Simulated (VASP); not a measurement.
# Germanene and its bilayer, part 4 of 5

Aim: relax germanene, place its levels against the vacuum, then find how two sheets stack and bind.

VASP 6.6.1, plane waves and PAW; the level of theory is named at each step.

So far. Step 10 (A rigid stacking): Energy at zero smearing: -10.94042 eV.

### Step 11. A rigid stacking

Level of this step: optB86b-vdW; plane waves and PAW (Ge) (VASP).

The input, INCAR:

```
SYSTEM = Ge
PREC = Normal
ENCUT = 350
EDIFF = 1E-05
NELM = 120
ISMEAR = 0
SIGMA = 0.03
LREAL = .FALSE.
ALGO = Fast
GGA = MK
AGGAC = 0
LUSE_VDW = .TRUE.
PARAM1 = 0.1234
PARAM2 = 1
LASPH = .TRUE.
NBANDS = 14
LORBIT = 11
LWAVE = .FALSE.
LCHARG = .FALSE.
KPAR = 4
IDIPOL = 3
LDIPOL = .TRUE.
DIPOL = 0.5 0.5 0.5
```

The input, POSCAR:

```
Ge
1.0
    4.0461999356      0.0000000000      0.0000000000
   -2.0230999678      3.5041119331      0.0000000000
    0.0000000000      0.0000000000     21.5206293112
Ge
4
Direct
    0.3333333300      0.6666666700      0.3949698600
    0.6666666700      0.3333333300      0.4279760800
    0.6666666700      0.3333333300      0.5720239200
    0.3333333300      0.6666666700      0.6050301400
```

The input, KPOINTS:

```
Automatic mesh
0
Gamma
9 9 1
0 0 0
```

Potentials, in the order of the species: Ge (PBE family, release 64).

Command:

```bash
$ mpirun -np 4 vasp_std
```

The log of the run:

```text
[... set-up lines as in an earlier step ...]
 entering main loop
       N       E                     dE             d eps       ncg     rms          rms(c)
DAV:   1     0.774744670770E+02    0.77474E+02   -0.38085E+03   336   0.576E+02
DAV:   2    -0.294626561376E+01   -0.80421E+02   -0.74481E+02   470   0.113E+02
DAV:   3    -0.110152443740E+02   -0.80690E+01   -0.79067E+01   432   0.423E+01
DAV:   4    -0.112222242095E+02   -0.20698E+00   -0.20651E+00   434   0.806E+00
[...]
RMM:  14    -0.109872770941E+02   -0.13083E-04   -0.67595E-05   358   0.375E-02    0.248E-03
RMM:  15    -0.109873130321E+02   -0.35938E-04   -0.25987E-05   342   0.165E-02    0.122E-03
RMM:  16    -0.109873192578E+02   -0.62257E-05   -0.90632E-06   313   0.101E-02
   1 F= -.10987319E+02 E0= -.10986970E+02  d E =-.698450E-03
```

Run time: 48 s. Hardware: 4 MPI ranks of Intel Xeon 6975P-C (Granite Rapids), shared host; peak memory 1.7 GiB.

OUTCAR, selected parts (step 11):

```text
  Total        0.4505269      0.4505269     -0.9205213      0.0000000      0.0000000      0.0000000
  in kB        2.3656531      2.3656531     -4.8335271      0.0000000      0.0000000      0.0000000
  external PRESSURE =      -0.0340736 kB  Pullay stress =       0.0000000 kB

 POSITION                                       TOTAL-FORCE (eV/Angst)
 -----------------------------------------------------------------------------------
     -0.00000      2.33607      8.50000        -0.000000      0.000000     -0.168529
      2.02310      1.16804      9.21031         0.000000     -0.000000      0.537950
      2.02310      1.16804     12.31031         0.000000     -0.000000     -0.537950
     -0.00000      2.33607     13.02063        -0.000000      0.000000      0.168529
 -----------------------------------------------------------------------------------
    total drift:                                0.000000     -0.000000     -0.000000

  FREE ENERGIE OF THE ION-ELECTRON SYSTEM (eV)
  ---------------------------------------------------
  free  energy   TOTEN  =       -10.9873192578 eV

  energy  without entropy=      -10.9866208077  energy(sigma->0) =      -10.98697003

[... 2 parts as in an earlier step ...]

[... 1 further part left out ...]
[key lines of the parts left out:]
E-fermi :  -2.4272
```

Energy at zero smearing: -10.98697 eV.

### Step 12. A rigid stacking

INCAR is that of step 11.

POSCAR: that of step 11 with these lines changed.

```diff
@@ -10,3 +10,3 @@
     0.6666666700      0.3333333300      0.4279760800
-    0.6666666700      0.3333333300      0.5720239200
-    0.3333333300      0.6666666700      0.6050301400
+    0.0000000000      1.0000000000      0.5720239200
+    0.6666666700      0.3333333300      0.6050301400
```

KPOINTS is that of step 11.

Command:

```bash
$ mpirun -np 4 vasp_std
```

The log of the run:

```text
[... set-up lines as in an earlier step ...]
 entering main loop
       N       E                     dE             d eps       ncg     rms          rms(c)
DAV:   1     0.769908083561E+02    0.76991E+02   -0.37961E+03   336   0.576E+02
DAV:   2    -0.379667939634E+01   -0.80787E+02   -0.75719E+02   526   0.113E+02
DAV:   3    -0.111266271919E+02   -0.73299E+01   -0.72491E+01   420   0.408E+01
DAV:   4    -0.112859989390E+02   -0.15937E+00   -0.15904E+00   460   0.719E+00
[...]
RMM:  17    -0.110365926533E+02   -0.21189E-04   -0.71010E-06   299   0.879E-03    0.387E-04
RMM:  18    -0.110366080552E+02   -0.15402E-04   -0.20347E-06   241   0.573E-03    0.392E-04
RMM:  19    -0.110366159729E+02   -0.79177E-05   -0.15431E-06   250   0.509E-03
   1 F= -.11036616E+02 E0= -.11036616E+02  d E =-.651999E-06
```

Run time: 60 s. Hardware: 4 MPI ranks; peak memory 1.7 GiB; 3.6 min of CPU time.

OUTCAR, selected parts (step 12):

```text
  Total        0.2991765      0.2991765     -0.5916923      0.0000000      0.0000000      0.0000000
  in kB        1.5709333      1.5709333     -3.1068926      0.0000000      0.0000000      0.0000000
  external PRESSURE =       0.0116580 kB  Pullay stress =       0.0000000 kB

 POSITION                                       TOTAL-FORCE (eV/Angst)
 -----------------------------------------------------------------------------------
     -0.00000      2.33607      8.50000        -0.000000     -0.000000     -0.140026
      2.02310      1.16804      9.21031         0.000000     -0.000000      0.366592
      0.00000      0.00000     12.31031         0.000000      0.000000     -0.267920
      2.02310      1.16804     13.02063        -0.000000      0.000000      0.041354
 -----------------------------------------------------------------------------------
    total drift:                               -0.000002      0.000001     -0.000142

  FREE ENERGIE OF THE ION-ELECTRON SYSTEM (eV)
  ---------------------------------------------------
  free  energy   TOTEN  =       -11.0366159729 eV

  energy  without entropy=      -11.0366153209  energy(sigma->0) =      -11.03661565

[... 2 parts as in an earlier step ...]

[... 1 further part left out ...]
[key lines of the parts left out:]
E-fermi :  -2.3295
```

Energy at zero smearing: -11.03662 eV.

### Step 13. Relaxing the bilayer

The lowest stacking relaxes at the monolayer's lattice.

INCAR: that of step 12 with these lines changed.

```diff
@@ -3,3 +3,3 @@
 ENCUT = 350
-EDIFF = 1E-05
+EDIFF = 1E-06
 NELM = 120
@@ -20,2 +20,8 @@
 KPAR = 4
+IBRION = 2
+NSW = 50
+ISIF = 2
+EDIFFG = -0.015
+POTIM = 0.4
+MAXMIX = 40
 IDIPOL = 3
```

POSCAR: that of step 12 with these lines changed.

```diff
@@ -10,3 +10,3 @@
     0.6666666700      0.3333333300      0.4279760800
-    0.0000000000      1.0000000000      0.5720239200
-    0.6666666700      0.3333333300      0.6050301400
+    0.6666666700      0.3333333300      0.5720239200
+    0.0000000000      1.0000000000      0.6050301400
```

KPOINTS is that of step 12.

Command:

```bash
$ mpirun -np 4 vasp_std
```

The log of the run:

```text
[... set-up lines as in an earlier step ...]
 entering main loop
       N       E                     dE             d eps       ncg     rms          rms(c)
[... 5 cycles as in an earlier step ...]
RMM:   6    -0.113036982957E+02    0.15540E+00   -0.83524E-02   336   0.137E+00    0.223E+00
RMM:   7    -0.112192409577E+02    0.84457E-01   -0.23256E-01   337   0.232E+00    0.208E-01
RMM:   8    -0.112181005658E+02    0.11404E-02   -0.16134E-02   336   0.777E-01    0.654E-02
RMM:   9    -0.112170196235E+02    0.10809E-02   -0.47262E-03   347   0.365E-01    0.455E-02
RMM:  10    -0.112157930694E+02    0.12266E-02   -0.17257E-03   348   0.175E-01    0.254E-02
RMM:  11    -0.112152956043E+02    0.49747E-03   -0.72846E-04   341   0.985E-02    0.125E-02
RMM:  12    -0.112149201909E+02    0.37541E-03   -0.47529E-04   341   0.783E-02    0.806E-03
RMM:  13    -0.112148023689E+02    0.11782E-03   -0.12717E-04   336   0.618E-02    0.260E-03
RMM:  14    -0.112148183712E+02   -0.16002E-04   -0.48298E-05   306   0.308E-02    0.184E-03
RMM:  15    -0.112148630420E+02   -0.44671E-04   -0.34720E-05   278   0.167E-02    0.135E-03
RMM:  16    -0.112148738493E+02   -0.10807E-04   -0.58689E-06   261   0.683E-03    0.755E-04
RMM:  17    -0.112148828269E+02   -0.89776E-05   -0.39354E-06   259   0.567E-03    0.601E-04
RMM:  18    -0.112148898608E+02   -0.70339E-05   -0.10728E-06   209   0.316E-03    0.316E-04
RMM:  19    -0.112149006839E+02   -0.10823E-04   -0.27057E-06   219   0.429E-03    0.176E-04
RMM:  20    -0.112149011717E+02   -0.48778E-06   -0.34203E-07   167   0.165E-03
   1 F= -.11214901E+02 E0= -.11214483E+02  d E =-.112149E+02
 curvature:   0.00 expect dE= 0.000E+00 dE for cont linesearch  0.000E+00
 trial: gam= 0.00000 g(F)=  0.244E-01 g(S)=  0.000E+00 ort = 0.000E+00 (trialstep = 0.100E+01)
 search vector abs. value=  0.244E-01
 bond charge predicted
       N       E                     dE             d eps       ncg     rms          rms(c)
DAV:   1    -0.112358609055E+02   -0.20960E-01   -0.20753E-01   432   0.246E+00    0.946E-02
RMM:   2    -0.112361166069E+02   -0.25570E-03   -0.11891E-02   337   0.562E-01    0.477E-02
RMM:   3    -0.112364626389E+02   -0.34603E-03   -0.22331E-03   338   0.256E-01    0.294E-02
RMM:   4    -0.112369507631E+02   -0.48812E-03   -0.75504E-04   343   0.141E-01    0.982E-03
RMM:   5    -0.112369885968E+02   -0.37834E-04   -0.16122E-04   352   0.587E-02    0.383E-03
RMM:   6    -0.112370051790E+02   -0.16582E-04   -0.25318E-05   329   0.230E-02    0.134E-03
RMM:   7    -0.112370066321E+02   -0.14531E-05   -0.63966E-06   276   0.105E-02    0.999E-04
RMM:   8    -0.112370065762E+02    0.55857E-07   -0.13177E-06   246   0.486E-03
   2 F= -.11237007E+02 E0= -.11236589E+02  d E =-.221054E-01
[... from here on, the cycles between the ionic steps are left out ...]
   3 F= -.11277957E+02 E0= -.11277945E+02  d E =-.630559E-01
   4 F= -.11227968E+02 E0= -.11226714E+02  d E =-.130667E-01
   5 F= -.11282720E+02 E0= -.11282720E+02  d E =-.678192E-01
   6 F= -.11303904E+02 E0= -.11303904E+02  d E =-.211833E-01
   7 F= -.11338267E+02 E0= -.11338265E+02  d E =-.555464E-01
   8 F= -.11362622E+02 E0= -.11362621E+02  d E =-.243555E-01
   9 F= -.11362747E+02 E0= -.11362744E+02  d E =-.244803E-01
 curvature:  -1.84 expect dE=-0.684E-04 dE for cont linesearch -0.571E-10
 trial: gam= 0.02492 g(F)=  0.373E-04 g(S)=  0.000E+00 ort =-0.866E-06 (trialstep = 0.259E+01)
 search vector abs. value=  0.522E-04
 bond charge predicted
       N       E                     dE             d eps       ncg     rms          rms(c)
DAV:   1    -0.113628015337E+02   -0.55497E-04   -0.33249E-03   354   0.313E-01    0.126E-02
RMM:   2    -0.113628153272E+02   -0.13794E-04   -0.19380E-04   336   0.773E-02    0.691E-03
RMM:   3    -0.113628228977E+02   -0.75705E-05   -0.30714E-05   339   0.326E-02    0.226E-03
RMM:   4    -0.113628247540E+02   -0.18563E-05   -0.60111E-06   302   0.144E-02    0.626E-04
RMM:   5    -0.113628250900E+02   -0.33599E-06   -0.11419E-06   238   0.619E-03
  10 F= -.11362825E+02 E0= -.11362822E+02  d E =-.780956E-04
 trial-energy change:   -0.000078  1 .order   -0.000075   -0.000096   -0.000054
 step:   5.9288(harm=  5.9288)  dis= 0.00434  next Energy=   -11.362857 (dE=-0.110E-03)
 reached required accuracy - stopping structural energy minimisation
```

Elapsed: 6.2 min, on 4 MPI ranks; peak memory 1.7 GiB; 23 min of CPU time.

Parts of OUTCAR (step 13):

```text
   NELECT =      16.0000    total number of electrons

 E-fermi :  -2.3682

 k-point     1 :       0.0000    0.0000    0.0000
  band No.  band energies     occupation
    ...
      2     -13.0254      2.00000
      3      -7.5419      2.00000
      4      -4.6473      2.00000
      5      -2.8359      2.00000
      6      -2.8359      2.00000
      7      -2.3010      0.00155
      8      -2.3010      0.00155
      9      -1.7373      0.00000
     10      -1.3048      0.00000
     11      -0.7535      0.00000
    ...

Total vdW correction in eV:      3.0907482

  Total        0.1387384      0.1387384     -0.0598915     -0.0000000      0.0000000      0.0000000
  in kB        0.7284955      0.7284955     -0.3144818     -0.0000000      0.0000000      0.0000000
  external PRESSURE =       0.3808364 kB  Pullay stress =       0.0000000 kB

 POSITION                                       TOTAL-FORCE (eV/Angst)
 -----------------------------------------------------------------------------------
     -0.00000      2.33607      8.63481        -0.000000      0.000000      0.002475
      2.02310      1.16804      9.43227         0.000000     -0.000000      0.012019
      2.02310      1.16804     12.08836        -0.000000      0.000000     -0.012019
      0.00000      0.00000     12.88582        -0.000000      0.000000     -0.002475
 -----------------------------------------------------------------------------------
    total drift:                               -0.000002      0.000001      0.000019

  FREE ENERGIE OF THE ION-ELECTRON SYSTEM (eV)
  ---------------------------------------------------
  free  energy   TOTEN  =       -11.3628250900 eV

  energy  without entropy=      -11.3628193561  energy(sigma->0) =      -11.36282222

Total vdW correction in eV:      3.0907558

 vacuum level on the upper side and lower side of the slab         2.068         2.062

[... 8 parts as in an earlier step ...]

[... 11 further parts left out ...]
```

CONTCAR:

```
Ge
   1.00000000000000
     4.0461999355999998    0.0000000000000000    0.0000000000000000
    -2.0230999677999999    3.5041119330999999    0.0000000000000000
     0.0000000000000000    0.0000000000000000   21.5206293112000004
  Ge
     4
Direct
     0.3333333300000021    0.6666666699999979    0.4012339502207841
     0.6666666699999979    0.3333333300000021    0.4382898465406885
     0.6666666699999979    0.3333333300000021    0.5617101534593113
     0.0000000000000000    0.0000000000000000    0.5987660497792158
```

Relaxation path:

```tsv
step	energy less that of the first step (eV)	largest force (eV/Å)
1	0.0000	0.5502
2	-0.0221	0.4608
3	-0.0631	0.2360
4	-0.0131	0.6756
5	-0.0678	0.4111
6	-0.0890	0.4039
7	-0.1234	0.3643
8	-0.1477	0.0292
9	-0.1478	0.0216
10	-0.1479	0.0120
```

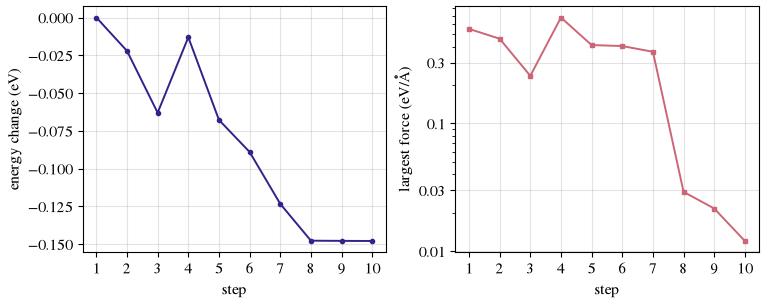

Energy and largest force along the relaxation.

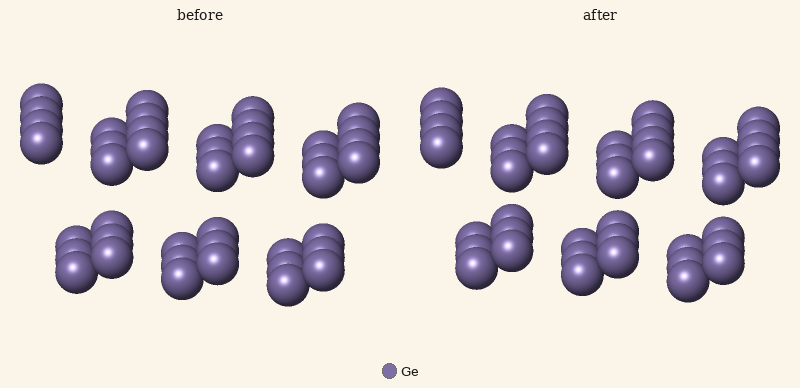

Before and after, at one scale.

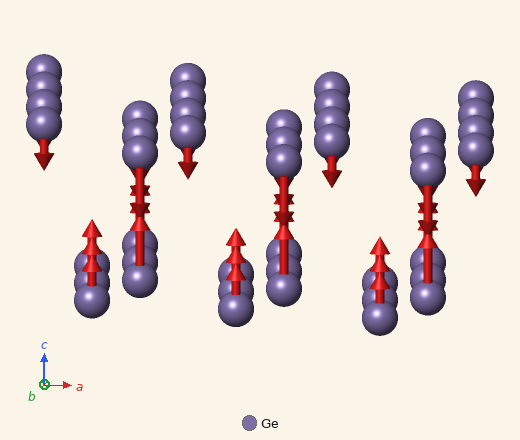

Displacements in the relaxation, exaggerated; the longest in the cell stands for 0.22 Å. 3×3×1 cells are drawn. Some periodic images of atoms are drawn too.

The atoms that moved most (Å):

```tsv
atom	dx	dy	dz	length
Ge3	0.000	0.000	-0.222	0.222
Ge2	0.000	0.000	0.222	0.222
Ge1	0.000	0.000	0.135	0.135
Ge4	0.000	0.000	-0.135	0.135
```

The relaxed structure:

```xyz
4
Lattice="4.0462 0.0000 0.0000 -2.0231 3.5041 0.0000 0.0000 0.0000 21.5206" Properties=species:S:1:pos:R:3
Ge    0.0000    2.3361    8.6348
Ge    2.0231    1.1680    9.4323
Ge    2.0231    1.1680   12.0884
Ge   -2.0231    3.5041   12.8858
```

This step gave:

```yaml
electronic_cycles: 103
free_energy_toten: -11.36 eV
fermi_energy: -2.368 eV
metallic: yes
dipole_moment: 0, 0, 0 e·Å
```

The run ended after 10 ionic steps, 0.148 eV below its first step, once the forces on the free atoms met EDIFFG = -0.015.

(Part 4 of 5 ends here.)

[Lines on the potential files, build, host, timing and source positions are cut from VASP's logs without a mark.]

[Logs are printed without paths, hosts, clocks, repeated set-up lines and the standing remarks that a program may print on its own settings, such as how far it seeks lower states.]

[Hosts, paths, dates, database ids (printed as entryN), source tags and the programs' standing remarks are cut or masked in the printed files.]

[Runs that stopped without an error message from VASP are left out.]

[In band tables of VASP the shares of atoms and orbitals are scaled to a sum of 1 inside the atoms' spheres.]
